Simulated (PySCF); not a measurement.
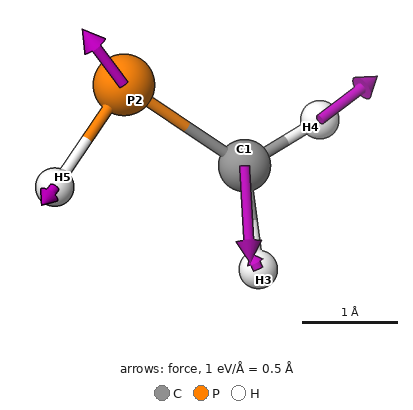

Starting geometry of CH₂PH with the computed forces as purple arrows. Style: ball-and-stick. Shown at a tilt.

The start comes from GFN2-xTB. Its atoms were then displaced at random by about 0.01 Å.

The calculation used PySCF, PBE0-D3(BJ)/def2-SVP geometry optimisation, gas phase. 

Is this structure relaxed? If not, where do the atoms go?

It isn't relaxed: the largest force vector, on C1, is 2.09 eV/Å. The final displacements follow the starting forces only in part (cosine between the two patterns 0.77). H4 moves most after the best rigid fit: 0.046 Å. By element the largest moves are H 0.046 Å, C 0.023 Å, P 0.016 Å. Among the contacts that change: C1–H4 1.053 → 1.096 Å, C1–P2 1.629 → 1.666 Å, P2–H5 1.411 → 1.436 Å, C1–H3 1.107 → 1.095 Å. Bond angles that change, for instance: H3–C1–H4 112.9° → 115.5°. After 4 geometry steps the energy has fallen by 0.075 eV.

Run time: the PBE0-D3(BJ)/def2-SVP geometry optimisation behind this (5 atoms in its input) took 2.1 s (wall time) on one thread of Arm Neoverse V2, with a peak memory of 0.25 GiB. The host was shared with other jobs.
